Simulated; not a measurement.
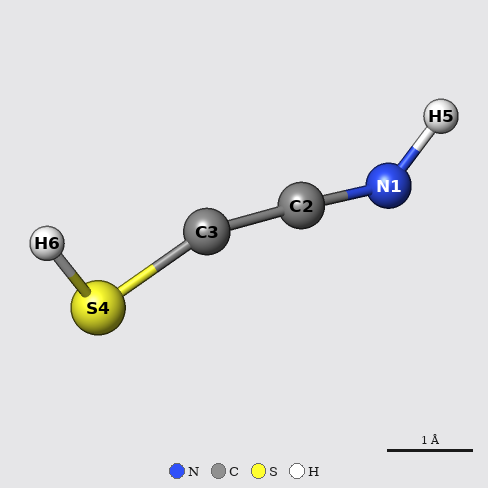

Numbered structure. Charge +1, singlet. The geometry was computed by an optimisation with PBE-D4/def2-SVP. No frequency run is at hand to confirm it as a minimum.

Estimate the angles C2–N1–H5, N1–C2–C3, C2–C3–S4, C3–S4–H6.

```
   angle  degrees
C2–N1–H5    126.9
N1–C2–C3    177.1
C2–C3–S4    155.3
C3–S4–H6    100.5
```

Time and hardware: the run behind this (6 atoms in its input) took 23 s on 2 threads of Arm Neoverse V1. The host was shared with other jobs. The program was a development build.
